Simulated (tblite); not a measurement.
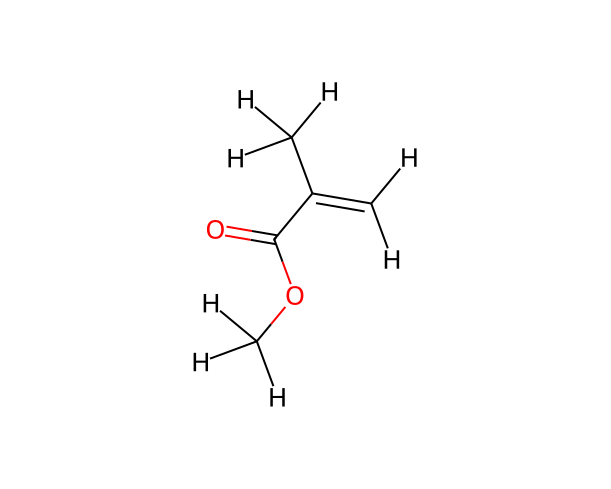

Source: calculation with tblite.

> Transcribe the drawing into SMILES.

C=C(C)C(=O)OC

> Give the formula, hydrogens included.

C5H8O2.
